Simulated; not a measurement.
**Run report: LaB₆, single-point calculation**

LaB₆ (Pm-3m, 7 atoms in the cell), computed with DFT, PBE, plane waves, PAW, Ueff = 1 eV on La f, no spin polarisation.

The structure was built on a prototype by a generator; it need not be a known phase. Figures and captions count atoms from 1; the log counts them from 0 in places.

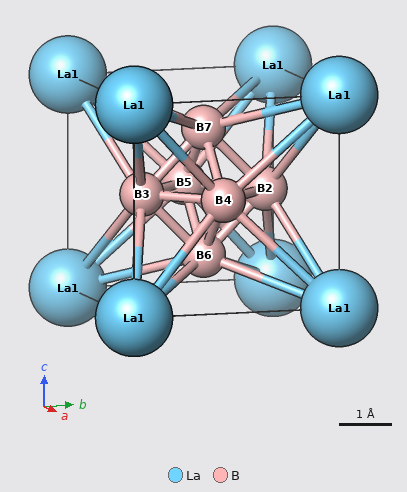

Figure 1. The input geometry (ball-and-stick view of the cell of the calculation, set on other vectors, seen slightly off an axis; atoms are numbered from 1 in the order of the input). An atom can appear more than once, as a periodic image.

### Input file
```yaml
crystal:
  lattice:
    - [4.1547461155, 0.0, 0.0]
    - [0.0, 5.8756983047, 0.0]
    - [0.0, 2.9378491524, 2.9378491524]
  atoms:
    - { symbol: La, position: [0.0, 0.0, 0.0] }
    - { symbol: B, position: [0.5, 0.8001637082, 0.6998362918] }
    - { symbol: B, position: [0.5, 0.1998362918, 0.3001637082] }
    - { symbol: B, position: [0.8001637082, 0.5, 0.0] }
    - { symbol: B, position: [0.1998362918, 0.5, 0.0] }
    - { symbol: B, position: [0.5, 0.5, 0.6998362918] }
    - { symbol: B, position: [0.5, 0.5, 0.3001637082] }
  symmetry: { detect: false }
basis:
  ecutwfc: 420
kpoints:
  mp_grid: { grid: [8, 6, 12] }
hamiltonian:
  xc: pbe
  hubbard: { sites: [{ species: La, l: f, u_eff: 1.0 }], double_counting: amf }
scf:
  occupations: { method: gaussian, width: 0.1 }
output:
  forces: true
  eigenvalues: true
  stress: true
```

Machine: 4 threads of Arm Neoverse V2, 24 GiB of memory available, shared host.

Launch command:
```bash
dft run input.yaml --threads 4 --pin off --max-ram 10240MiB --backend cpu --events-out ev --progress --plain --runs-dir out
```

### The program's output
```
La: projections on atomic orbitals take those of the free atom [Kr 4d10] 4f0 5s2 5p6 5d1 6s2, of charge +0.00 (hamiltonian.pseudopotentials.projection_atoms); the dataset's partial waves leave at most 1.9e-5 of an orbital's norm unspanned inside its sphere
B: projections on atomic orbitals take those of the free atom [He] 2s2 2p1, of charge +0.00 (hamiltonian.pseudopotentials.projection_atoms); the dataset's partial waves leave at most 3.0e-9 of an orbital's norm unspanned inside its sphere
Engine: dft, aarch64-unknown-linux-gnu
Pseudopotentials: kind: paw
Pseudopotential: La, paw, valence charge 11, recommended cutoff 420 eV (normal), La.paw
Pseudopotential: B, paw, valence charge 3, recommended cutoff 420 eV (normal), B.paw
Functional definition: PBE
  parameter kappa = 0.804
  parameter beta = 0.06672455060314922
  exchange = pbe_x(kappa = kappa, mu = beta*pi^2/3)
  correlation = pbe_c(beta = beta)
Crystal: 7 atoms, lattice volume = 71.719 Å³
Basis set: ecut = 420 eV, 1365 PW (Γ), exchange–correlation on 60×80×60 points (8 copies of the dense FFT grid, shifted against one another)
Bands: 22, of which v1, the nominal top of the filled ones, is band 15 counted from 1 (14 counted from 0)
Symmetry: 1 space group operations
k-points: 292 of 576 (time reversal used)
Non-local potential: La, projectors of the file, l = 0: 3, l = 1: 2, l = 2: 2, l = 3: 3
Non-local potential: B, projectors of the file, l = 0: 2, l = 1: 2, l = 2: 1
PAW form: soft (Blöchl's): semilocal exchange-correlation on the pseudo side does not see the compensation charge
PAW one-centre angular grid: La, 590 points (default); XC on 64 Gauss nodes
PAW one-centre angular grid: B, 110 points (default); XC on 64 Gauss nodes
Initial density: superposition of atomic densities (chi_scale 0.1, normalization cell, long waves kept (reshape's long-wave potential 0.00 eV rms))
Initial wavefunctions: pseudopotential atomic-orbital guess
Functional: x = pbe(κ = 0.804, μ = 0.2195149727645171), c = pbe(β = 0.06672455060314922)
SCF iter   1: F=—  HF=-7192.028621 eV  |F-HF|=—  |Δ(HF+E_count)|=         —  Δρ=7.21e-2  dr2=7.36e0  ethr=3.10e-3  ⟨swp⟩=5.0  Hψ=31495  notcnv=0
preconditioner: auto → Kerker (q_TF=auto, 2.346 Å⁻¹)  [metal: Δε(μ)=0.028 eV  Ē_g=11.932 eV  σ=0.100 eV  W_gap=0.15  n_scr=18 (ndim 8)  ℏωp=22.8 eV  f_vac=0.000  D(μ)=0.80/eV (n_scr^D=0)]
SCF iter   2: F=—  HF=-7190.317265 eV  |F-HF|=—  |Δ(HF+E_count)|=    1.71e0  Δρ=4.06e-2  dr2=2.53e0  ethr=3.10e-3  ⟨swp⟩=3.1  Hψ=14340  notcnv=0  defer=390
SCF iter   3: F=—  HF=-7189.515062 eV  |F-HF|=—  |Δ(HF+E_count)|=   8.02e-1  Δρ=6.01e-3  dr2=2.40e-2  ethr=3.10e-3  ⟨swp⟩=4.5  Hψ=14952  notcnv=0  defer=389
SCF iter   4: F=—  HF=-7189.513706 eV  |F-HF|=—  |Δ(HF+E_count)|=   1.36e-3  Δρ=2.63e-3  dr2=9.22e-3  ethr=8.27e-5  ⟨swp⟩=2.3  Hψ=14951  notcnv=0  defer=386
SCF iter   5: F=—  HF=-7189.511746 eV  |F-HF|=—  |Δ(HF+E_count)|=   1.96e-3  Δρ=9.69e-4  dr2=8.61e-4  ethr=3.18e-5  ⟨swp⟩=3.0  Hψ=11769  notcnv=0  defer=386
SCF iter   6: F=—  HF=-7189.511874 eV  |F-HF|=—  |Δ(HF+E_count)|=   1.28e-4  Δρ=2.09e-4  dr2=3.93e-5  ethr=2.97e-6  ⟨swp⟩=2.1  Hψ=11673  notcnv=0  defer=386
SCF iter   7: F=—  HF=-7189.511874 eV  |F-HF|=—  |Δ(HF+E_count)|=   1.57e-7  Δρ=4.06e-5  dr2=2.05e-6  ethr=1.36e-7  ⟨swp⟩=2.4  Hψ=10450  notcnv=0  defer=385
SCF iter   8: F=-7189.511874 eV  HF=-7189.511874 eV  |F-HF|=4.08e-9  |Δ(HF+E_count)|=   5.33e-8  Δρ=4.25e-6  dr2=1.76e-8  ethr=3.45e-10  ⟨swp⟩=10.4  Hψ=40763  notcnv=0
SCF 1 converged in 8 iterations: F = -7189.511874 eV  dr2 = 1.76e-8
  greatest PAW one-centre occupation: 0.970 electrons in one spin orbital (limit 2), on the La atom at site 0 (counted from 0), in its partial waves of l = 0
```

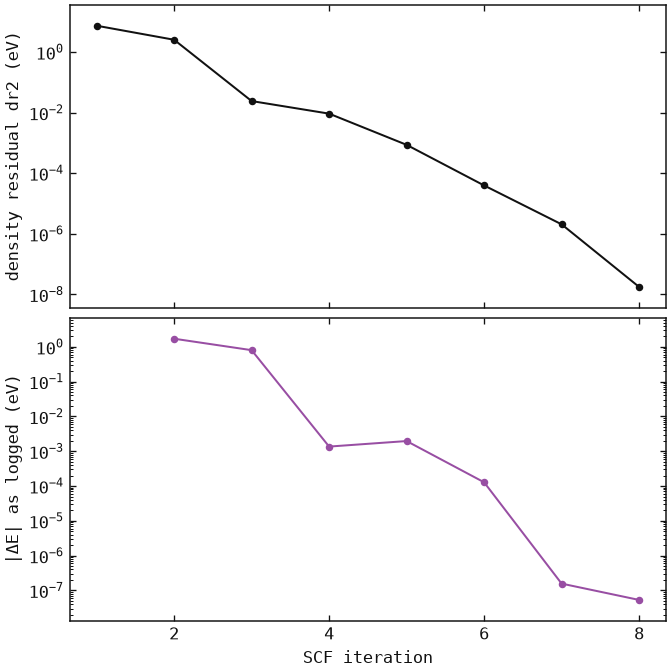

Figure 2. Convergence of the self-consistent field: density residual dr2 and size of the energy change against the SCF iteration. The residual falls at every step.

```
SCF converged after 8 iterations
Free energy (F): -7189.511874 eV
Harris-Foulkes:  -7189.511874 eV  (|F-HF|=4.08e-9)
Internal energy: -7189.507071 eV  (E = F + TS)
E sigma→0 (E₀):  -7189.509473 eV
Entropy (-TS):   -0.004803 eV (-0.686 meV/atom)
Fermi energy:    12.185175 eV
--- Per-component energies (eV) ---
  E_band       = 48.245343
  E_kinetic    = 492.427763
  E_local      = -387.334057  (includes V_loc(G=0)·N_el)
  E_nonlocal   = 166.020369
  E_hartree    = 119.515029
  E_xc         = -335.131392
  E_vxc        = -380.360513  (∫ρ·V_xc dr)
  E_hubbard    = -0.000227  (on-site DFT+U / exact-exchange correction)
  E_vhub       = -0.000453  (the Hubbard potential's part of the band-sum identity)
  E_paw        = -5889.756082  (= ΣΔE_a)
  E_vpaw       = -81.536016  (= ΣTr[D̂ρ^β])
  E_aug_tail   = -0.000017  (compensation charges beyond the density's cutoff)
  E_ewald      = -1355.248458
  E_smearing   = -0.004803  (= −TS)
  E_closure    = -0.000000  (closes the sum)
  Σ components = -7189.511874   (vs F -7189.511874, Δ=0.00e0)
DFT+U double counting: amf (around mean field; hamiltonian.hubbard.double_counting)
--- Forces (eV/Å), atoms counted from 1 ---
  atom   1  La    -0.00000018     0.00000003    -0.00000002
  atom   2  B      0.00000040     0.00739403    -0.00739405
  atom   3  B      0.00000041    -0.00739403     0.00739401
  atom   4  B      0.01299527    -0.00000005     0.00000001
  atom   5  B     -0.01299647    -0.00000002     0.00000002
  atom   6  B      0.00000043    -0.00739434    -0.00739431
  atom   7  B      0.00000041     0.00739434     0.00739437
  max |Σ_I F_I| component: 2.62e-7 eV/Å
--- Stress (GPa, compression-positive) ---
        0.058951      -0.000000      -0.000000
       -0.000000       0.004352      -0.000002
       -0.000000      -0.000002       0.004352
  P = ⅓ Tr σ = 0.0226 GPa (0.226 kbar)
--- Band table (eV; the first three rows and the last of 292) ---
  k-point 0: bands = ["-20.9228", "-4.6536", "-4.6525", "-4.6525", "-3.4026", "4.2248", "4.5935", "4.5935", "4.5938", "5.1687", "5.1687", "10.2679", "10.2684", "10.2684", "12.3247", "12.3247", "12.3251", "13.6393", "13.6403", "13.8874", "14.0755", "14.0755"]
  k-point 1: bands = ["-20.9195", "-4.7595", "-4.6826", "-4.6429", "-3.2493", "3.6030", "4.1280", "4.5895", "4.9034", "5.5861", "5.7819", "9.8289", "9.8735", "10.2995", "12.1981", "12.2398", "12.7621", "13.7438", "13.8732", "13.9065", "14.0939", "14.1112"]
  k-point 2: bands = ["-20.9107", "-4.9476", "-4.7635", "-4.6143", "-2.9541", "2.9238", "3.6081", "4.6066", "5.0670", "6.4159", "6.7133", "8.9133", "9.1823", "10.2135", "12.0392", "12.2032", "13.4564", "13.8390", "13.9642", "14.0200", "14.1788", "14.1974"]
  k-point 291: bands = ["-20.8748", "-5.0809", "-5.0797", "-4.5044", "-2.8708", "2.7524", "2.7531", "4.9416", "5.4189", "5.9717", "7.6881", "7.6894", "9.2432", "9.2436", "13.1260", "13.1266", "14.0016", "14.0353", "14.0358", "14.0496", "14.0868", "14.9263"]
Occupation matrices written to [file]
```

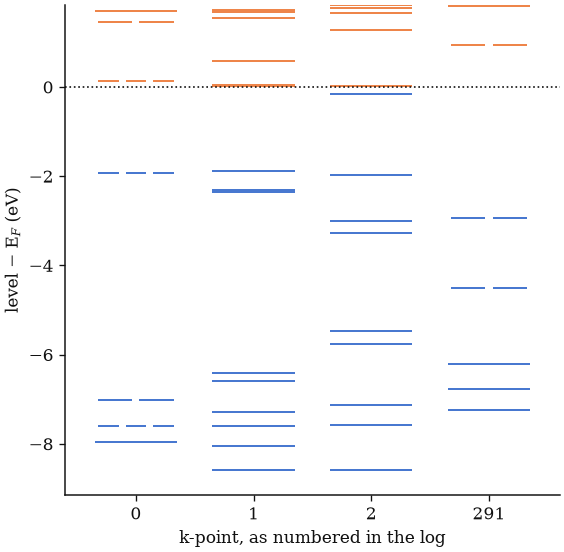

Figure 3. Kohn–Sham levels near the Fermi level (dotted) at the few k-points that the log prints; levels within 0.02 eV of each other stand side by side. The system is metallic on the full mesh.

### Summary

| quantity | value |
| --- | --- |
| outcome | converged |
| space group (tolerance 0.01 Å) | Pm-3m (221) |
| electrons treated | 29 |
| free energy | −7189.5119 eV |
| Fermi energy | 12.185 eV |
| gap on the k-point mesh | none (metallic) |
| pressure | 0.02 GPa |
| largest force (length of the vector) | 0.013 eV/Å |
| wall time | 16 s (CPU time 63 s) |
| peak memory | 1.1 GiB |

### Notes

Settings chosen away from the usual ones: crystal.symmetry set to {"detect": false}; hamiltonian.hubbard set to {"sites": [{"species": "La", "l": "f", "u_eff": 1.0}], "double_counting": "amf"}.
